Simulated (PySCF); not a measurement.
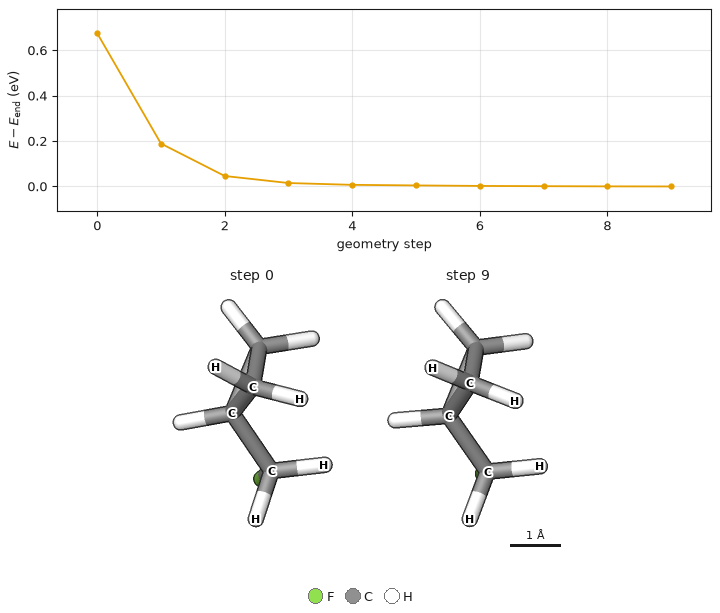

First and last geometry of a relaxation of C4H7F, with the history of the run. A stick model, seen from a free direction.

The start comes from MMFF94s. Its atoms were then displaced at random by about 0.03 Å.

Computed with PySCF, PBE0-D3(BJ)/def2-SVP geometry optimisation, gas phase. 

### Read the history and describe the run.

It converged. The energy falls by 0.675 eV in 9 geometry steps. The atom that moves furthest after the best rigid fit is the F atom (0.17 Å). Largest moves by element: F 0.17 Å, H 0.13 Å, C 0.09 Å. Near-neighbour distances that change, for instance: C–C 1.373 → 1.501 Å, C–H 1.146 → 1.095 Å, C–H 1.049 → 1.092 Å, C–C 1.538 → 1.494 Å. Among the angles between lasting bonds that change: C–C–H 126.9° → 117.9°, C–C–H 125.8° → 116.8°, C–C–H 105.5° → 114.1°.

The PBE0-D3(BJ)/def2-SVP geometry optimisation behind this (12 atoms in its input) took 32 s of wall time on one thread of Arm Neoverse V1, with a peak memory of 0.42 GiB. The host was shared with other jobs.
